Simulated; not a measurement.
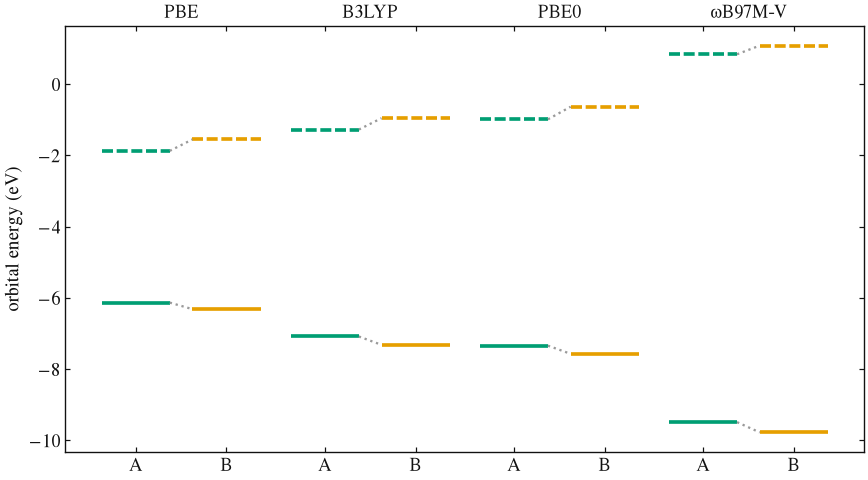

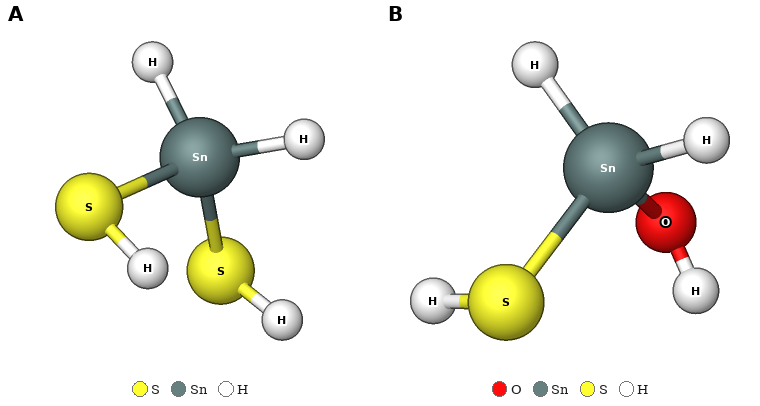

One change: A, SnH₄S₂ (SMILES [SH][SnH2][SH]), becomes B, SnH₄SO (SMILES [OH][SnH2][SH]). SH on Sn is replaced by OH. HOMO (solid) and LUMO (dashed) computed in def2-TZVPP at PBE0-D4/def2-TZVP geometries, both minima by their frequencies, gas phase. Empty levels above zero depend strongly on the basis.

> What does the change do to HOMO and LUMO?

PBE: the HOMO falls by 0.18 eV, the LUMO rises by 0.32 eV, and the separation goes from 4.26 to 4.76 eV. B3LYP: the HOMO falls by 0.23 eV, the LUMO rises by 0.32 eV, and the separation goes from 5.81 to 6.36 eV. PBE0: the HOMO falls by 0.23 eV, the LUMO rises by 0.35 eV, and the separation goes from 6.35 to 6.94 eV. ωB97M-V: the HOMO falls by 0.29 eV, the LUMO rises by 0.24 eV, and the separation goes from 10.33 to 10.86 eV.

> Do the functionals agree on the effect?

They agree on the direction for both levels; the HOMO shift lies between −0.29 and −0.18 eV and the LUMO shift between 0.24 and 0.35 eV, while the separations themselves differ by up to 6.1 eV between functionals.

Note: core potentials past krypton; spin-orbit coupling is left out, and with Sn it can shift these values.
